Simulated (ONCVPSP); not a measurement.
# Pseudopotential generation, with input and output: F

- system: fluorine (F, Z = 9), core [He], reference valence 2s2 2p5, valence charge 7.
- method: ONCV potential, LDA (Perdew-Wang 92), scalar-relativistic, made with ONCVPSP 4.0.1

**Input file**
```
# ATOM AND REFERENCE CONFIGURATION
# atsym  z   nc   nv     iexc    psfile
  F 9.00    1    2  -001012      upf
#
#   n    l    f
    1    0    2.00
    2    0    2.00
    2    1    5.00
#
# PSEUDOPOTENTIAL AND OPTIMIZATION
# lmax
    1
#
#   l,   rc,      ep,       ncon, nbas, qcut
    0    0.60    0.00    4    7    9.30
    1    1.70    0.00    4    9    8.60
#
# LOCAL POTENTIAL
# lloc, lpopt,  rc(5),   dvloc0
    4    5    0.60   -1.00
#
# VANDERBILT-KLEINMAN-BYLANDER PROJECTORs
# l, nproj, debl
    0    3    0.30
    1    2    2.70
#
# MODEL CORE CHARGE
# icmod, fcfact, rcfact
    3    5.75    1.40
#
# LOG DERIVATIVE ANALYSIS
# epsh1, epsh2, depsh
   -3.00    5.00    0.02
#
# OUTPUT GRID
# rlmax, drl
    6.00    0.01
#
# TEST CONFIGURATIONS
# ncnf
    4
# nvcnf
#   n    l    f
    2
    2    0    2.00
    2    1    4.00
#
    2
    2    0    2.00
    2    1    3.00
#
    2
    2    0    2.00
    2    1    2.00
#
    2
    2    0    2.00
    2    1    4.50
#
```

Hardware: 1 CPU thread, shared host.

Command:
```bash
oncvpsp.x < F.dat > F.out
```

**Log (extracts)**
```
ONCVPSP  (Optimized Norm-Conservinng Vanderbilt PSeudopotential)
scalar-relativistic version 4.0.1

#   n    l    f        energy (Ha)
    1    0    2.00    -2.4215805E+01
    2    0    2.00    -1.0895829E+00
    2    1    5.00    -4.1509348E-01

Reference configufation results
  iterations    19
  all-electron total energy (Ha)   -9.91888721D+01

Begin loop to  construct optimized pseudo wave functions
and semi-local pseudopoentials for all angular momenta

WARNING wellstate: negative energy specified for n= 3 l=  0
WARNING scattering state with energy  0.25000000
WARNING will be used for the first projector

   Wellstate for l =  0  n =  3
     eigenvalue =   0.2500
     asymptotic potential =   0.7500
     half-point radius =  4.7481

   Wellstate for l =  0  n =  4
     eigenvalue =   0.5500
     asymptotic potential =   1.0500
     half-point radius =  6.9763

Calculating optimized projector #   1

 for l=   0

    Fraction of norm inside rc  0.172969
    Optimizing pswf for qcut=   9.31 a_B^-1,  ecut=  43.31 Ha
    Residual kinetic energy error=  4.58D-03 Ha

    Energy error per electron        Cutoff
         Ha          eV             Ha
         0.01000     0.27211       37.80
         0.00100     0.02721       81.13
         0.00010     0.00272      197.13
         0.00001     0.00027      249.56

Calculating optimized projector #   2

 for l=   0

    Fraction of norm inside rc  0.020839
    Optimizing pswf for qcut=   9.31 a_B^-1,  ecut=  43.31 Ha
    Residual kinetic energy error=  9.21D-04 Ha

    Energy error per electron        Cutoff
         Ha          eV             Ha
         0.01000     0.27211       20.69
         0.00100     0.02721       42.45
         0.00010     0.00272      219.42
         0.00001     0.00027      440.10

Calculating optimized projector #   3

 for l=   0

    Fraction of norm inside rc  0.012997
    Optimizing pswf for qcut=   9.31 a_B^-1,  ecut=  43.31 Ha
    Residual kinetic energy error=  6.50D-04 Ha

    Energy error per electron        Cutoff
         Ha          eV             Ha
         0.01000     0.27211       14.35
         0.00100     0.02721       38.90
         0.00010     0.00272      204.13
         0.00001     0.00027      435.05

   Wellstate for l =  1  n =  4
     eigenvalue =   2.2849
     asymptotic potential =   2.7849
     half-point radius =  3.2099

Calculating optimized projector #   1

 for l=   1

    Fraction of norm inside rc  0.847784
    Optimizing pswf for qcut=   8.61 a_B^-1,  ecut=  37.06 Ha
    Residual kinetic energy error=  5.85D-07 Ha

    Energy error per electron        Cutoff
         Ha          eV             Ha
         0.01000     0.27211       20.64
         0.00100     0.02721       25.90
         0.00010     0.00272       29.93
         0.00001     0.00027       33.33

Calculating optimized projector #   2

 for l=   1

    Fraction of norm inside rc  0.196228
    Optimizing pswf for qcut=   8.61 a_B^-1,  ecut=  37.06 Ha
    Residual kinetic energy error=  9.82D-06 Ha

    Energy error per electron        Cutoff
         Ha          eV             Ha
         0.01000     0.27211       22.54
         0.00100     0.02721       28.46
         0.00010     0.00272       33.06
         0.00001     0.00027       38.18

Construct Vanderbilt / Kleinmman-Bylander projectors

B matrix Hermiticity error, ll=   0
   1   2    5.3160E-05
   1   3   -5.2043E-05
   2   3    3.4923E-06

  Orthonormal projector coefficients -3.3476E+02  4.8365E+01  9.5340E+00

B matrix Hermiticity error, ll=   1
   1   2   -1.1795E-04

  Orthonormal projector coefficients -4.8043E+00 -1.7693E+00

Model core correction analysis
  based on d2Exc/dn_idn_j

d2excae - all-electron derivatives

   -5.259464D-02   -4.621382D-02
   -4.621484D-02   -4.506321D-02

d2excps - pseudofunction derivatives with no core correction

   -5.348813D-02   -4.907303D-02
   -4.907377D-02   -4.599323D-02

rms 2nd derivative error    2.122016E-03

rmatch, rhocmatch    0.3499   13.0274

Teter function model core charge with specified parameters

d2excps - pseudofunction derivatives with core correction

   -5.123171D-02   -4.744485D-02
   -4.744539D-02   -4.476006D-02

rms 2nd derivative error    1.115703E-03

Pseudoatom total energy  -23.475078

Diagnostic tests using Vanderbilt-Kleinman-Bylander pseudopotentials
  1 or more projectors used as specified by nproj input data

   l    rcore       rmatch      e in        delta e   norm test  slope test

   0   0.6031116   0.6214234  -1.0895829  -0.0000105   1.0000637   1.0000283
   0   0.6031116   0.6214234   0.2500000   0.0000940   1.0003234   1.0003234
   0   0.6031116   0.6214234   0.5500000   0.0001016   1.0003321   1.0003321

   1   1.7078368   1.7596904  -0.4150935  -0.0000012   1.0000434   1.0000489
   1   1.7078368   1.7596904   2.2849065   0.0000266   1.0000711   1.0000711

 Testing for bound ghosts
   n   l    E NL Schr. Eq   E Basis Diag.   E Cutoff

       0                      -23.277967    714.38  WARNING - GHOST(-)
   1   0       -1.089593       -0.817865    714.38

   2   1       -0.415095       -0.414527    135.51

 Testing for highly-localized positive-energy ghosts
       l    <radius>/rc     E Basis Diag.   E Cutoff

       0        0.550175      104.139103    714.38  WARNING - GHOST(+)

       0        0.826229      230.980316    714.38  WARNING - GHOST(+)

Test configuration 0

   n   l     f        eae           eps        diff
   1   0  2.0000  -24.21580463
   2   0  2.0000   -1.08958287   -1.08959341   -1.05D-05
   2   1  5.0000   -0.41509348   -0.41509473   -1.25D-06

    Total energies and differences
      AE_ref= -9.91888721D+01  AE_tst= -9.91888721D+01  dif=  0.00D+00
      PS_ref= -2.34750781D+01  PS_tst= -2.34750781D+01  dif= -1.42D-14
      PSP excitation error=  1.42D-14

Test configuration 1

   n   l     f        eae           eps        diff
   1   0  2.0000  -24.97733168
   2   0  2.0000   -1.73003278   -1.72913663    8.96D-04
   2   1  4.0000   -1.04586209   -1.03765047    8.21D-03

    Total energies and differences
      AE_ref= -9.91888721D+01  AE_tst= -9.84701333D+01  dif=  7.19D-01
      PS_ref= -2.34750781D+01  PS_tst= -2.27593900D+01  dif=  7.16D-01
      PSP excitation error=  3.05D-03

Test configuration 2

   n   l     f        eae           eps        diff
   1   0  2.0000  -25.93603064
   2   0  2.0000   -2.48476370   -2.47500629    9.76D-03
   2   1  3.0000   -1.80514109   -1.77247023    3.27D-02

    Total energies and differences
      AE_ref= -9.91888721D+01  AE_tst= -9.70546157D+01  dif=  2.13D+00
      PS_ref= -2.34750781D+01  PS_tst= -2.13625531D+01  dif=  2.11D+00
      PSP excitation error=  2.17D-02

Test configuration 3

   n   l     f        eae           eps        diff
   1   0  2.0000  -27.07676834
   2   0  2.0000   -3.33555757   -3.30392449    3.16D-02
   2   1  2.0000   -2.67718527   -2.59604761    8.11D-02

    Total energies and differences
      AE_ref= -9.91888721D+01  AE_tst= -9.48224572D+01  dif=  4.37D+00
      PS_ref= -2.34750781D+01  PS_tst= -1.91849221D+01  dif=  4.29D+00
      PSP excitation error=  7.63D-02

Test configuration 4

   n   l     f        eae           eps        diff
   1   0  2.0000  -24.57046056
   2   0  2.0000   -1.39382408   -1.39404058   -2.17D-04
   2   1  4.5000   -0.71295680   -0.71036400    2.59D-03

    Total energies and differences
      AE_ref= -9.91888721D+01  AE_tst= -9.89084297D+01  dif=  2.80D-01
      PS_ref= -2.34750781D+01  PS_tst= -2.31951589D+01  dif=  2.80D-01
      PSP excitation error=  5.23D-04
```

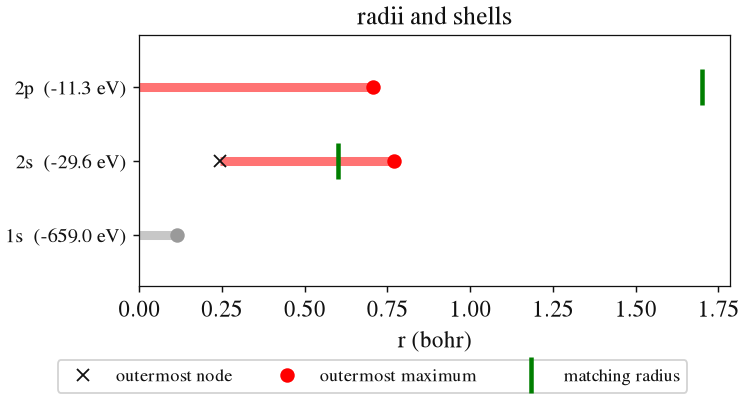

Fig. 1: Outer shells of the all-electron reference atom: each bar runs from the outermost node (or the nucleus) to the outermost maximum of u(r); the tick is the radius chosen for the pseudo-wave. Shells without a tick have no pseudo-wave of their own. Levels, nodes and maxima are from ld1.x, scalar-relativistic.

- Radii against the shells: 2s: 0.60 bohr, between node and maximum; 2p: 1.70 bohr, outside the maximum.

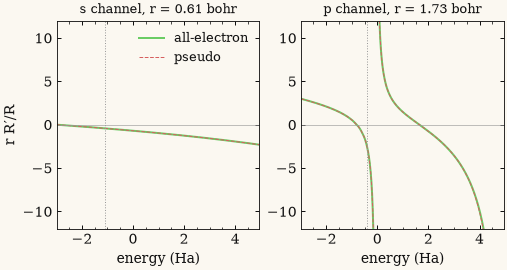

Fig. 2: Logarithmic derivatives r R′/R at the test radius against energy, all-electron atom (solid) and pseudo-atom (dashed). Here R(r) is the radial function. The dotted line marks the reference energy of the channel. Not drawn: d: not judged; f: not judged.

- Zeros of the logarithmic derivative: s: all-electron -2.9 Ha, pseudo -2.9 Ha; p: all-electron -0.8 and 1.6 Ha, pseudo -0.8 and 1.6 Ha.
- Ghost states: the plot shows none: pseudo and all-electron curves have the same branches in all channels drawn. The separate test gives: GHOST(-) flagged for s at -633.4 eV; no localised positive-energy state flagged (flags above 300 eV left out). The bound ghosts lie below the range of the plot.

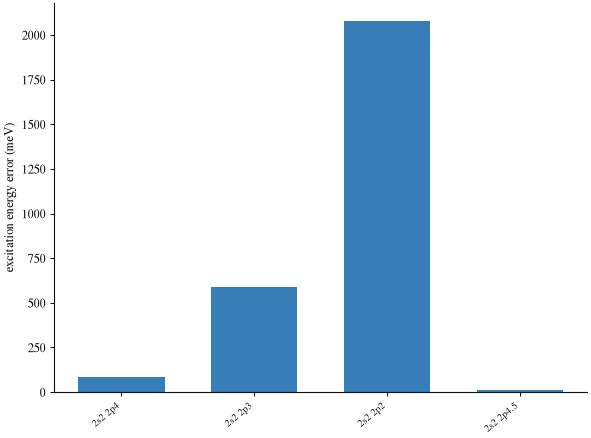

Fig. 3: Errors, all-electron minus pseudo, of the energies of valence configurations relative to the unpolarised reference 2s2 2p5.

- Worst configuration: 2s2 2p2 (charge +3): the error is +2076 meV on an all-electron energy of +118.82 eV relative to the reference, or 1.7 %.
- Configurations within 10 meV and within 50 meV: 0 and 1 of 4. The potential isn't sound: its ghost test gives GHOST(-) flagged for s at -633.4 eV; no localised positive-energy state flagged (flags above 300 eV left out).

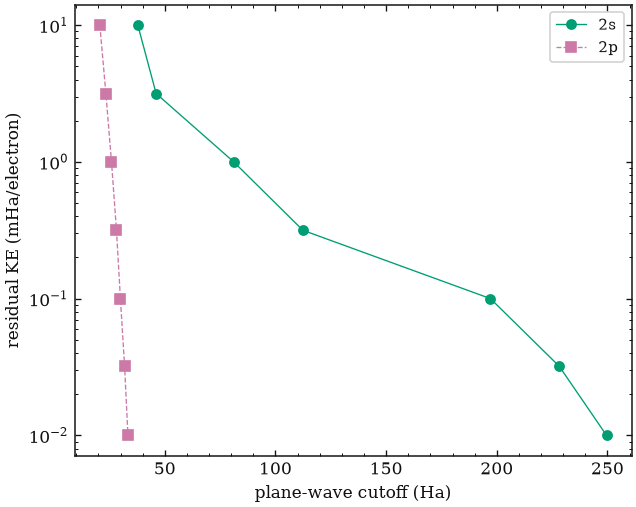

Fig. 4: Residual kinetic energy of the pseudo-waves (the first of each channel, and further valence shells) beyond the plane-wave cutoff, as the generator prints it.

- Cutoffs for the occupied states: 81 Ha for 1 mHa and 197 Ha for 0.1 mHa per electron. The first is set by 2s.
- Cutoffs for 1 mHa per electron: 2s: 81 Ha; 2p: 26 Ha.
- Hardest wave at 1 mHa per electron: 2s, with rc = 0.60 bohr and qcut = 9.3 1/bohr. The optimisation minimises, but can't always remove, the kinetic energy above qcut²/2 = 43.2 Ha, and a larger rc would as a rule soften the wave at some cost in transferability.

**Summary**

- outcome: generated, with a ghost state
- cutoffs needed: 81 Ha and 197 Ha (the cutoffs at which the residual kinetic energy of the hardest occupied pseudo-wave falls to 1 and 0.1 mHa per electron)
- ghost test: GHOST(-) flagged for s at -633.4 eV; no localised positive-energy state flagged (flags above 300 eV left out)
- largest excitation error: +2076 meV (all-electron minus pseudo) for 2s2 2p2, out of 4 test configurations
- rms error of d²Exc/dni dnj: 2.12 mHa without and 1.12 mHa with the model core
- range over which the phases arctan(r R′/R) at the test radius agree within 0.05 rad (a looser test near the poles than one of phase shifts): s: over the whole range computed; p: over the whole range computed; d: not judged, local potential alone; f: not judged, local potential alone
- wall time: 2.2 s

**Remarks**

The potential has a bound ghost state, so it can't be used as it stands. An excitation error of 2076 meV in its own tests makes this a poorly transferable potential. Warnings of the program, in the generation or the tests: wellstate: negative energy specified for n= 3 l= 0.
